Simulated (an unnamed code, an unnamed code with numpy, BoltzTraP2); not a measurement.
# Band extrema and thermoelectric coefficients of LiAgH2 (invented, CuAu-ordered zincblende type), part 3 of 3

How do electrons and holes move in LiAgH2 (invented, CuAu-ordered zincblende type)? Find the band edges, their curvature and the transport coefficients against doping.

unnamed code; DFT LDA, scalar-relativistic, plane waves, PAW.

So far. Step 6 (Bands over the whole zone): On this path the gap is indirect, 0.74 eV, with the valence top between M and Γ and the conduction bottom at R. The least direct gap is 2.59 eV. Step 9 (Effective masses): The refined gap is 0.730 eV, 98 meV under the value on the ground-state mesh, which misses an extremum.

**10. Transport from the interpolated bands**

The bands are interpolated by star functions and summed on a fine mesh. With rigid bands and one relaxation time τ, the Seebeck coefficient is free of τ and the conductivities scale with it.

This step: DFT LDA, scalar-relativistic, plane waves, PAW (unnamed code with numpy post-processing).

Numbers from this step:

```
hole density-of-states mass at 300 K     : 2 m_e, all valleys
electron density-of-states mass at 300 K : 0.733 m_e, all valleys; rough where light
gap used                                 : 0.7303 eV
```

Rigid bands, constant relaxation time; rows that the mesh does not resolve are left out; y agrees with x. Transport, by row, the first 40 of 47 rows:

| T (K) | doping (cm^-3, + holes) | mu - E_VBM (eV) | S x (uV/K) | S z (uV/K) | sigma/tau x (1/(Ω m s)) | sigma/tau z (1/(Ω m s)) | kappa_e/tau x (W/(m K s)) | kappa_e/tau z (W/(m K s)) | S² sigma/tau x (W/(m K² s)) | S² sigma/tau z (W/(m K² s)) | R_H, B along z (cm³/C) | Lorenz number (1e-8 V²/K²) | conductivity mass (m_e) | minority/majority carriers | mean S with tau ~ 1/DOS (uV/K) |
| --- | --- | --- | --- | --- | --- | --- | --- | --- | --- | --- | --- | --- | --- | --- | --- |
| 300 | -1.00e21 | 1.216 | -15.2 | -21.9 | 9.12e19 | 5.47e19 | 6.64e14 | 3.95e14 | 2.11e10 | 2.62e10 | -0.00274 | 2.42 | 0.357 | 2.70e-22 | -9 |
| 300 | -3.00e20 | 0.9491 | -47.4 | -48.5 | 3.09e19 | 1.71e19 | 2.10e14 | 1.20e14 | 6.96e10 | 4.01e10 | -0.00757 | 2.28 | 0.321 | 2.70e-17 | -31.1 |
| 300 | -1.00e20 | 0.8314 | -93.8 | -95.8 | 1.07e19 | 5.74e18 | 6.91e13 | 3.73e13 | 9.39e10 | 5.27e10 | -0.0212 | 2.16 | 0.312 | 7.70e-15 | -67.2 |
| 300 | -1.00e19 | 0.7243 | -257.2 | -259.3 | 1.10e18 | 5.76e17 | 6.18e12 | 3.30e12 | 7.27e10 | 3.88e10 | -0.2 | 1.88 | 0.305 | 4.80e-12 | -215.3 |
| 300 | -3.00e18 | 0.6892 | -357.7 | -359.6 | 3.31e17 | 1.73e17 | 1.82e12 | 9.74e11 | 4.23e10 | 2.24e10 | -0.663 | 1.85 | 0.304 | 6.30e-11 | -313 |
| 300 | -1.00e18 | 0.6596 | -451.4 | -453.3 | 1.10e17 | 5.77e16 | 6.05e11 | 3.23e11 | 2.25e10 | 1.19e10 | -1.99 | 1.84 | 0.304 | 5.90e-10 | -405.8 |
| 300 | -1.00e17 | 0.5996 | -649.4 | -651.3 | 1.10e16 | 5.77e15 | 6.03e10 | 3.22e10 | 4.65e9 | 2.45e9 | -19.8 | 1.83 | 0.304 | 6.00e-8 | -603.4 |
| 300 | 1.00e17 | 0.1698 | 797.1 | 797.3 | 4.77e15 | 2.08e15 | 2.86e10 | 1.25e10 | 3.03e9 | 1.32e9 | 56 | 2 | 0.728 | 6.00e-8 | 746 |
| 300 | 1.00e18 | 0.1102 | 598.8 | 599 | 4.77e16 | 2.08e16 | 2.86e11 | 1.25e11 | 1.71e10 | 7.45e9 | 5.6 | 2 | 0.728 | 6.00e-10 | 547.8 |
| 300 | 3.00e18 | 0.0815 | 504.3 | 504.5 | 1.43e17 | 6.23e16 | 8.60e11 | 3.77e11 | 3.64e10 | 1.59e10 | 1.86 | 2.01 | 0.728 | 6.60e-11 | 453.4 |
| 300 | 1.00e19 | 0.0496 | 401.3 | 401.5 | 4.77e17 | 2.08e17 | 2.88e12 | 1.26e12 | 7.69e10 | 3.35e10 | 0.559 | 2.01 | 0.727 | 5.80e-12 | 350.9 |
| 300 | 3.00e19 | 0.019 | 308.7 | 309 | 1.44e18 | 6.24e17 | 8.74e12 | 3.83e12 | 1.37e11 | 5.96e10 | 0.186 | 2.03 | 0.726 | 5.90e-13 | 259.5 |
| 300 | 1.00e20 | -0.0199 | 212.1 | 212.5 | 4.81e18 | 2.09e18 | 3.03e13 | 1.33e13 | 2.16e11 | 9.45e10 | 0.0556 | 2.1 | 0.722 | 3.90e-14 | 166 |
| 300 | 3.00e20 | -0.069 | 135.6 | 136.3 | 1.47e19 | 6.39e18 | 9.84e13 | 4.32e13 | 2.69e11 | 1.19e11 | 0.0184 | 2.24 | 0.71 | 2.00e-15 | 93.9 |
| 300 | 1.00e21 | -0.1593 | 80.6 | 81.3 | 5.08e19 | 2.23e19 | 3.72e14 | 1.65e14 | 3.30e11 | 1.48e11 | 0.00543 | 2.44 | 0.682 | 1.80e-17 | 35.4 |
| 600 | -1.00e21 | 1.212 | -40 | -43.7 | 9.07e19 | 5.44e19 | 1.28e15 | 7.69e14 | 1.45e11 | 1.04e11 | -0.00276 | 2.35 | 0.358 | 1.50e-11 | -23 |
| 600 | -3.00e20 | 0.9403 | -88.2 | -92.1 | 3.03e19 | 1.70e19 | 3.88e14 | 2.21e14 | 2.35e11 | 1.44e11 | -0.00783 | 2.14 | 0.327 | 9.50e-9 | -62.2 |
| 600 | -1.00e20 | 0.8112 | -157.6 | -161.6 | 1.05e19 | 5.72e18 | 1.22e14 | 6.83e13 | 2.61e11 | 1.49e11 | -0.0219 | 1.95 | 0.317 | 3.50e-7 | -123.1 |
| 600 | -3.00e19 | 0.7217 | -250.8 | -254.7 | 3.19e18 | 1.72e18 | 3.53e13 | 1.96e13 | 2.01e11 | 1.12e11 | -0.071 | 1.85 | 0.313 | 6.50e-6 | -210.6 |
| 600 | -1.00e19 | 0.6569 | -342.1 | -346 | 1.07e18 | 5.74e17 | 1.16e13 | 6.44e12 | 1.25e11 | 6.87e10 | -0.211 | 1.83 | 0.312 | 6.90e-5 | -299.9 |
| 600 | -3.00e18 | 0.5918 | -444.1 | -448 | 3.22e17 | 1.72e17 | 3.66e12 | 2.00e12 | 6.34e10 | 3.46e10 | -0.7 | 1.9 | 0.311 | 8.00e-4 | -401.4 |
| 600 | -1.00e18 | 0.5345 | -532.9 | -537.7 | 1.08e17 | 5.80e16 | 1.76e12 | 9.08e11 | 3.08e10 | 1.68e10 | -2.06 | 2.69 | 0.31 | 0.0073 | -494.2 |
| 600 | -1.00e17 | 0.4356 | -482.1 | -520.6 | 1.85e16 | 9.66e15 | 3.74e12 | 1.71e12 | 4.30e9 | 2.62e9 | -8.64 | 32.9 | - | 0.33 | -620.5 |
| 600 | 1.00e17 | 0.3785 | 170.8 | 88.7 | 1.27e16 | 6.08e15 | 5.30e12 | 2.62e12 | 3.70e8 | 47900000 | 4.91 | 70.1 | - | 0.33 | -461.7 |
| 600 | 1.00e18 | 0.2798 | 678.7 | 675.6 | 5.04e16 | 2.22e16 | 1.95e12 | 9.96e11 | 2.32e10 | 1.01e10 | 5.19 | 6.63 | 0.692 | 0.0073 | 502 |
| 600 | 3.00e18 | 0.2232 | 607.8 | 609.7 | 1.48e17 | 6.51e16 | 2.37e12 | 1.12e12 | 5.48e10 | 2.42e10 | 1.81 | 2.7 | 0.702 | 8.20e-4 | 526.8 |
| 600 | 1.00e19 | 0.1605 | 507.1 | 509.7 | 4.93e17 | 2.16e17 | 6.57e12 | 3.00e12 | 1.27e11 | 5.62e10 | 0.546 | 2.24 | 0.703 | 7.30e-5 | 438.5 |
| 600 | 3.00e19 | 0.1023 | 413.6 | 416.2 | 1.48e18 | 6.50e17 | 1.94e13 | 8.84e12 | 2.53e11 | 1.13e11 | 0.182 | 2.2 | 0.702 | 7.90e-6 | 346.2 |
| 600 | 1.00e20 | 0.0351 | 313 | 315.8 | 4.95e18 | 2.18e18 | 6.51e13 | 2.97e13 | 4.85e11 | 2.17e11 | 0.0545 | 2.21 | 0.7 | 6.50e-7 | 246.2 |
| 600 | 3.00e20 | -0.0352 | 226.7 | 229.8 | 1.50e19 | 6.59e18 | 1.99e14 | 9.12e13 | 7.69e11 | 3.48e11 | 0.0181 | 2.23 | 0.694 | 5.50e-8 | 160.8 |
| 600 | 1.00e21 | -0.1376 | 146.8 | 151 | 5.07e19 | 2.26e19 | 6.75e14 | 3.13e14 | 1.09e12 | 5.15e11 | 0.00534 | 2.24 | 0.682 | 2.30e-9 | 84.8 |
| 900 | -1.00e21 | 1.204 | -59.7 | -64.7 | 8.98e19 | 5.42e19 | 1.81e15 | 1.11e15 | 3.20e11 | 2.27e11 | -0.00279 | 2.25 | 0.362 | 8.40e-8 | -35.8 |
| 900 | -3.00e20 | 0.924 | -122.7 | -127.9 | 2.97e19 | 1.69e19 | 5.36e14 | 3.12e14 | 4.47e11 | 2.76e11 | -0.00805 | 2.02 | 0.332 | 1.00e-5 | -90.7 |
| 900 | -1.00e20 | 0.7775 | -201.6 | -206.9 | 1.02e19 | 5.68e18 | 1.73e14 | 9.90e13 | 4.16e11 | 2.43e11 | -0.0228 | 1.89 | 0.323 | 2.00e-4 | -163.7 |
| 900 | -3.00e19 | 0.6618 | -297.3 | -302.9 | 3.12e18 | 1.72e18 | 5.70e13 | 3.18e13 | 2.76e11 | 1.57e11 | -0.0738 | 2.03 | 0.319 | 0.003 | -257.7 |
| 900 | -1.00e19 | 0.5721 | -373.1 | -381.2 | 1.08e18 | 5.92e17 | 3.78e13 | 1.92e13 | 1.51e11 | 8.61e10 | -0.207 | 3.81 | 0.315 | 0.028 | -345.3 |
| 900 | -3.00e18 | 0.4928 | -359.3 | -383.1 | 4.36e17 | 2.35e17 | 5.92e13 | 2.81e13 | 5.63e10 | 3.44e10 | -0.425 | 14.7 | - | 0.21 | -415.6 |
| 900 | -1.00e18 | 0.4541 | -247.6 | -290.9 | 3.08e17 | 1.62e17 | 7.93e13 | 3.79e13 | 1.89e10 | 1.37e10 | -0.405 | 28.1 | - | 0.57 | -430.6 |
| 900 | -1.00e17 | 0.4344 | -147 | -201.2 | 2.73e17 | 1.41e17 | 8.84e13 | 4.29e13 | 5.90e9 | 5.70e9 | -0.282 | 35.5 | - | 0.94 | -425.2 |
| 900 | 1.00e17 | 0.43 | -120.5 | -176.8 | 2.68e17 | 1.38e17 | 9.00e13 | 4.39e13 | 3.89e9 | 4.30e9 | -0.242 | 37 | - | 0.94 | -422.1 |

Mean of the diagonal. Table of Seebeck coefficient by p-type doping:

| p-type doping (cm^-3) | 300 K (μV/K) | 600 K (μV/K) | 900 K (μV/K) |
| --- | --- | --- | --- |
| 1.0e17 | 797 | 143 | -139 |
| 1.0e18 | 599 | 678 | -11.8 |
| 3.0e18 | 504 | 608 | 247 |
| 1.0e19 | 401 | 508 | 493 |
| 3.0e19 | 309 | 414 | 469 |
| 1.0e20 | 212 | 314 | 376 |
| 3.0e20 | 136 | 228 | 286 |
| 1.0e21 | 80.8 | 148 | 195 |

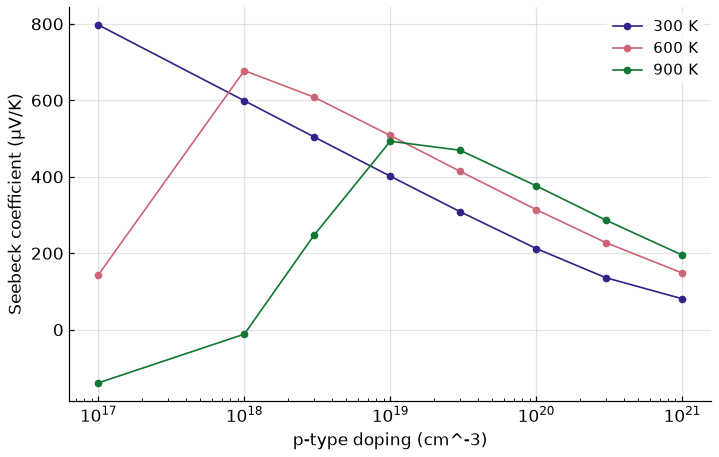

Seebeck coefficient against p-type doping.

Table of density of states by energy, zero at the valence-band maximum; read off at these points:

| energy (eV) | density of states (states/eV/cell) |
| --- | --- |
| -1.50 | 1.29 |
| -1.25 | 1.18 |
| -1.00 | 1.15 |
| -0.75 | 1.13 |
| -0.50 | 1.14 |
| -0.25 | 0.733 |
| 0.00 | 0.018 |
| 0.25 | 0 |
| 0.50 | 0 |
| 0.75 | 0.023 |
| 1.00 | 0.089 |
| 1.25 | 0.12 |
| 1.50 | 0.173 |
| 1.75 | 0.245 |
| 2.00 | 0.238 |

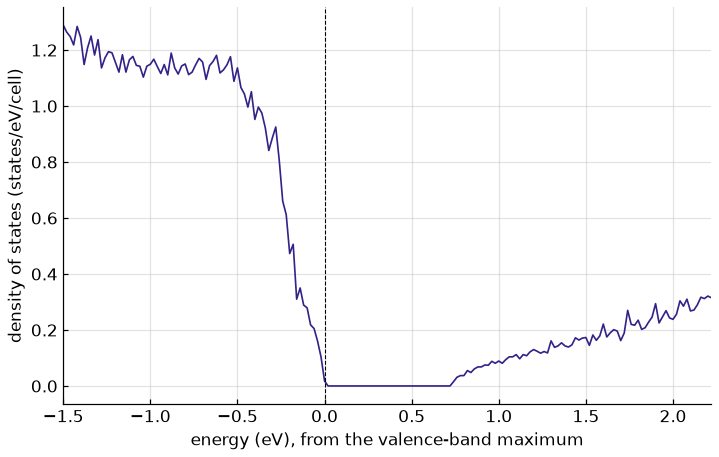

Density of states, plotted against energy.

The hot, lightly doped rows show conduction by both carriers. Its onset is set by the gap, which a semilocal level does not get right.

Settings: bands on 18×18×14 points, 2722 star functions (5 a point), sums on 105×105×72; no shift of the gap.

The thermal density-of-states mass of electrons, 0.73 mₑ, agrees with 0.74 mₑ from the curvature and the valley count.

**11. The same bands in BoltzTraP2**

BoltzTraP2 reads the same dense bands, as an independent check.

This step: DFT LDA, scalar-relativistic, plane waves, PAW; rigid bands, constant relaxation time (BoltzTraP2 26.3.1).

The run is started by

```
btp2 -vv -n 2 interpolate -m 5 -e -0.1 -E 0.1 boltztrap.boltztrap
btp2 -vv -n 2 integrate interpolation.bt2 300:1000:300
```

Numbers of over 12 decimals in the logs are rounded to 6 here.

The log of the run:

```text
[... loader messages cut ...]
INFO    │ successfully loaded a VASP calculation
INFO    │ Fermi energy: 0.301132
INFO    │ Number of independent second-order linear response tensors: 2
INFO    │ Nvalence (before BANDANA) = 24.0
INFO    │ BANDANA output
INFO    │ 10 0.148158 0.274870 True
INFO    │ 11 0.166553 0.287397 True
INFO    │ 12 0.314866 0.525624 True
INFO    │ Nvalence (after BANDANA chops off low and high lying bands) = 4.0
INFO    │ there are 440 irreducible k points in the input
INFO    │ 2200 irreducible k points have been requested
INFO    │ 16 unique rotations
INFO    │ 35200 total k points in the sphere
INFO    │ 2563 irreducible k points have been generated
INFO    │ the interpolation took 0.658 s
INFO    │ about to save the results to <dir>
INFO    │ saving the results took 0.056 s
INFO    │ successfully loaded a BT2 calculation
INFO    │ Fermi energy: 0.301132
INFO    │ sucessfully loaded interpolation.bt2
INFO    │ rebuilding the bands took 0.236 s
INFO    │ computing the DOS took 0.108 s
INFO    │ smoothing the DOS took 0.000565 s
INFO    │ Temperatures: [300. 600. 900.]
INFO    │ Fermi level from DFT: 0.301132
INFO    │ Refined Fermi level: 0.301745
INFO    │ Intrinsic chemical potential for each T: [0.3017452 0.3017452 0.3017452]
INFO    │ Chemical potentials: [0.17448459 0.17495944 0.17543429 0.17590914 0.176384   0.17685885
INFO    │  ...
INFO    │ computing the FD moments took 0.176 s
INFO    │ trace output file: interpolation.trace
INFO    │ conductivity/seebeck output file: interpolation.condtens
INFO    │ Hall coefficient output file: interpolation.halltens
INFO    │ JSON output file: interpolation.btj
```

The job ended after 4.3 s (2 threads of Arm Neoverse V2, shared host; peak memory 0.41 GiB; 4.5 s of CPU time).

Resolved: 1.6 or more steps of the interpolation mesh to the thermal or Fermi wavevector, and some 400 points in the thermal shell; interpolated between the rows of .condtens and .halltens to the stated doping; y agrees with x. Transport, by row:

| T (K) | doping (cm^-3, + holes) | mu - E_VBM (eV) | S x (uV/K) | S z (uV/K) | sigma/tau x (1/(Ω m s)) | sigma/tau z (1/(Ω m s)) | kappa_e/tau x (W/(m K s)) | kappa_e/tau z (W/(m K s)) | R_H xyz, B along z (cm³/C) | resolved by the mesh |
| --- | --- | --- | --- | --- | --- | --- | --- | --- | --- | --- |
| 300 | -1.00e21 | 1.212 | 4.4 | -26 | 8.47e19 | 5.52e19 | 6.61e14 | 3.93e14 | -0.00296 | no |
| 300 | -3.00e20 | 0.9457 | -13.8 | -43.1 | 3.07e19 | 1.77e19 | 2.03e14 | 1.08e14 | -0.00777 | no |
| 300 | -1.00e20 | 0.8329 | -135.5 | -92.8 | 1.00e19 | 5.83e18 | 6.27e13 | 3.84e13 | -0.0233 | no |
| 300 | -3.00e19 | 0.7633 | -152.5 | -167 | 2.95e18 | 1.80e18 | 2.44e13 | 1.03e13 | -0.0805 | no |
| 300 | -1.00e19 | 0.7252 | -221.4 | -258.1 | 1.19e18 | 6.20e17 | 7.77e12 | 3.09e12 | -0.18 | no |
| 300 | -1.00e18 | 0.6615 | -410.5 | -455.7 | 1.34e17 | 6.27e16 | 7.56e11 | 2.96e11 | -1.51 | no |
| 300 | 1.00e18 | 0.1092 | 600.3 | 599.4 | 4.79e16 | 2.15e16 | 2.89e11 | 1.24e11 | 5.6 | no |
| 300 | 1.00e19 | 0.0486 | 403.1 | 401.9 | 4.80e17 | 2.16e17 | 2.91e12 | 1.25e12 | 0.56 | no |
| 300 | 3.00e19 | 0.0179 | 310.9 | 309 | 1.44e18 | 6.49e17 | 8.80e12 | 3.80e12 | 0.186 | no |
| 300 | 1.00e20 | -0.0209 | 214.9 | 210.9 | 4.84e18 | 2.18e18 | 2.99e13 | 1.32e13 | 0.0553 | no |
| 300 | 3.00e20 | -0.0696 | 134.1 | 132.9 | 1.49e19 | 6.54e18 | 9.85e13 | 4.35e13 | 0.0181 | no |
| 300 | 1.00e21 | -0.1596 | 81.1 | 82 | 5.30e19 | 2.20e19 | 3.47e14 | 1.66e14 | 0.00513 | no |
| 600 | -1.00e21 | 1.21 | -26.5 | -44.7 | 8.75e19 | 5.47e19 | 1.34e15 | 7.57e14 | -0.00291 | no |
| 600 | -3.00e20 | 0.9393 | -79.9 | -91 | 2.96e19 | 1.69e19 | 4.17e14 | 2.19e14 | -0.0081 | no |
| 600 | -1.00e20 | 0.8114 | -163.4 | -160.6 | 1.06e19 | 5.74e18 | 1.11e14 | 6.93e13 | -0.0216 | no |
| 600 | -3.00e19 | 0.7218 | -255.1 | -251.9 | 3.13e18 | 1.75e18 | 3.58e13 | 2.00e13 | -0.0737 | no |
| 600 | -1.00e19 | 0.6572 | -341.9 | -343 | 1.06e18 | 5.87e17 | 1.24e13 | 6.55e12 | -0.215 | no |
| 600 | -1.00e18 | 0.5351 | -530.1 | -534.9 | 1.09e17 | 5.96e16 | 1.86e12 | 9.14e11 | -2.06 | no |
| 600 | 1.00e18 | 0.2792 | 679.2 | 673.2 | 5.07e16 | 2.26e16 | 1.93e12 | 1.00e12 | 5.17 | yes |
| 600 | 1.00e19 | 0.1599 | 507.7 | 507.7 | 4.96e17 | 2.20e17 | 6.54e12 | 3.04e12 | 0.544 | yes |
| 600 | 3.00e19 | 0.1017 | 414.2 | 414.2 | 1.49e18 | 6.60e17 | 1.93e13 | 8.95e12 | 0.181 | yes |
| 600 | 1.00e20 | 0.0345 | 313.4 | 313.8 | 4.98e18 | 2.20e18 | 6.49e13 | 3.01e13 | 0.0542 | yes |
| 600 | 3.00e20 | -0.0356 | 226.8 | 228.2 | 1.50e19 | 6.63e18 | 1.99e14 | 9.26e13 | 0.018 | yes |
| 600 | 1.00e21 | -0.1379 | 146.1 | 151.4 | 5.09e19 | 2.25e19 | 6.76e14 | 3.15e14 | 0.00532 | no |
| 900 | -1.00e21 | 1.204 | -56.3 | -65.4 | 8.85e19 | 5.42e19 | 1.88e15 | 1.10e15 | -0.00285 | no |
| 900 | -3.00e20 | 0.9237 | -121.9 | -127.6 | 2.95e19 | 1.68e19 | 5.50e14 | 3.13e14 | -0.00812 | no |
| 900 | -1.00e20 | 0.7775 | -202.1 | -206.1 | 1.03e19 | 5.69e18 | 1.69e14 | 9.97e13 | -0.0227 | yes |
| 900 | -3.00e19 | 0.662 | -298.8 | -301.4 | 3.12e18 | 1.73e18 | 5.63e13 | 3.21e13 | -0.0744 | yes |
| 900 | -1.00e19 | 0.5723 | -373.9 | -379.5 | 1.08e18 | 5.98e17 | 3.78e13 | 1.93e13 | -0.208 | yes |
| 900 | -1.00e18 | 0.4548 | -249.3 | -292.2 | 3.09e17 | 1.64e17 | 7.88e13 | 3.77e13 | -0.407 | no |
| 900 | 1.00e18 | 0.4098 | 13.6 | -50.7 | 2.54e17 | 1.28e17 | 9.45e13 | 4.71e13 | -0.0151 | no |
| 900 | 1.00e19 | 0.2942 | 496.7 | 485.5 | 5.45e17 | 2.48e17 | 5.19e13 | 2.80e13 | 0.433 | yes |
| 900 | 3.00e19 | 0.21 | 468 | 471 | 1.51e18 | 6.79e17 | 4.26e13 | 2.17e13 | 0.172 | yes |
| 900 | 1.00e20 | 0.1135 | 374.2 | 379.3 | 5.00e18 | 2.24e18 | 9.53e13 | 4.62e13 | 0.0527 | yes |
| 900 | 3.00e20 | 0.0188 | 284.3 | 290.2 | 1.50e19 | 6.74e18 | 2.74e14 | 1.32e14 | 0.0175 | yes |
| 900 | 1.00e21 | -0.1043 | 192.5 | 199.9 | 5.00e19 | 2.27e19 | 8.99e14 | 4.31e14 | 0.00518 | yes |

Where its mesh resolves the carriers it lies within 1 µV/K of the own sums, in the mean over directions.

**12. What came out**

| Quantity | Value |
| --- | --- |
| gap | 0.730 eV, indirect |
| valence-band maximum | Γ–M at 0.52 |
| conduction-band minimum | R |
| electron masses (mₑ) | 0.135, 0.487, 1.53 |
| electron valleys | 2 |
| hole masses (mₑ) | 0.452, 0.744, 1.39 |
| hole valleys | 4 |
| Seebeck coefficient at 300 K, n-type 1e19 cm⁻³ (x, y, z) | -257, -257, -259 µV/K |
| Seebeck coefficient at 300 K, p-type 1e19 cm⁻³ (x, y, z) | 401, 401, 402 µV/K |

LiAgH2 (invented, CuAu-ordered zincblende type) has an indirect gap of 0.73 eV at this level, from Γ–M at 0.52 to R, with conductivity masses of 0.30 mₑ (from the curvature) for electrons and 0.70 mₑ for holes. The conduction valley is strongly anisotropic: its heaviest mass is 11 times its lightest. At 1e20 cm⁻³ and 300 K the power factor over τ is larger for holes, by a factor of 2.2; equal relaxation times are assumed, which favours heavy bands. At low doping and high temperature, carriers excited across this gap cut the Seebeck coefficient and raise the Lorenz number. BoltzTraP2 and the finer own interpolation differ by 0 µV/K in the median over 13 shared points, 0 at most. Between 1e17 and 1e18 cm⁻³ the Seebeck coefficient of holes falls by 198 µV/K, the (k/e) ln 10 = 198 µV/K a decade of a non-degenerate gas. Semilocal functionals usually give gaps that are too small, and light masses that are too light along with them. Spin–orbit coupling is left out, which can shift and split bands of the heavier elements. The structure was built on a prototype and is not known to exist; its stability against other structures was not tested.

[Launcher and loader lines and one remark on files are left out of these logs.]

[Logs are printed without paths, hosts, clocks, repeated set-up lines and the standing remarks that a program may print on its own settings, such as how far it seeks lower states.]

[Hosts, paths, dates, database ids (printed as entryN), source tags and the programs' standing remarks are cut or masked in the printed files.]
